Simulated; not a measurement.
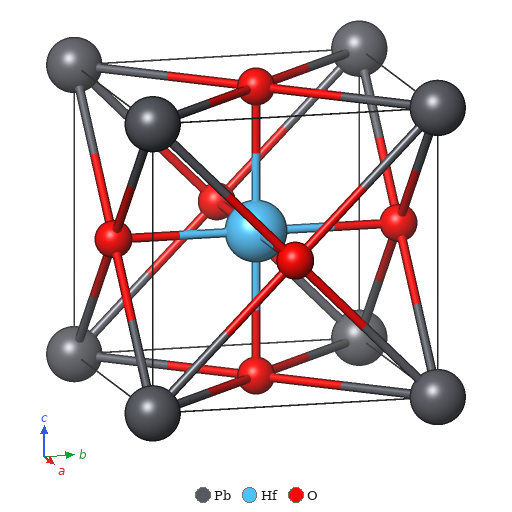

System: HfPbO₃, space group Pm-3m (No. 221) (cell built by us, not taken from a database). The picture shows the cell.

Input file:
```
crystal:
  lattice:
    - [4.1319958926, 0.0, 0.0]
    - [0.0, 4.1319958926, 0.0]
    - [0.0, 0.0, 4.1319958926]
  atoms:
    - { symbol: Pb, position: [0.0, 0.0, 0.0] }
    - { symbol: Hf, position: [0.5, 0.5, 0.5] }
    - { symbol: O, position: [0.5, 0.5, 0.0] }
    - { symbol: O, position: [0.5, 0.0, 0.5] }
    - { symbol: O, position: [0.0, 0.5, 0.5] }
kpoints:
  mp_grid: { grid: [6, 6, 6] }
hamiltonian:
  xc: pbe
scf:
  occupations: { method: fixed }
dielectric: {}
```

Launched with:
```bash
dft run input.yaml --threads 4 --pin off --max-ram 7372MiB --backend cpu --events-out ev --progress --plain --runs-dir out
```

Computed with an electronic-structure code: Born effective charges by linear response at the zone centre, in units of the proton charge, Cartesian axes of the given cell; DFT, PBE, plane waves, PAW. Level: PBE, no spin polarisation.

periodic directions 3; potentials PAW; wave cutoff 420 eV; k mesh 6×6×6.

What does the calculation give for the mean Born effective charge of each atom? The cases: Pb; Hf; O 1; O 2; O 3.

The largest in size is that of Hf, 5.69 e, and the charges add up to 0.00 e. O 1, O 2 and O 3 are equally anisotropic; for O 1: its diagonal components run from −4.64 to −2.49 e. The Born charge xx, in e, is 3.918 for Pb, 5.690 for Hf, −2.486 for O 1, −2.486 for O 2 and −4.637 for O 3. The Born charge zz, in e, is 3.918 for Pb, 5.690 for Hf, −4.637 for O 1, −2.486 for O 2 and −2.486 for O 3.

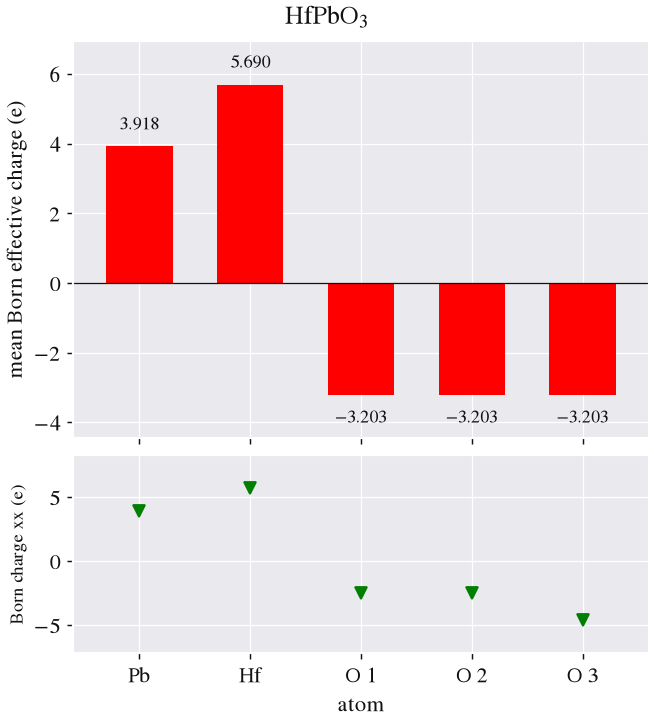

The run behind this (5 atoms in its input) took 10 s of wall time on 4 threads of Intel Xeon 6975P-C (Granite Rapids), with a peak memory of 0.75 GiB. The host was shared, and the program was a development build.
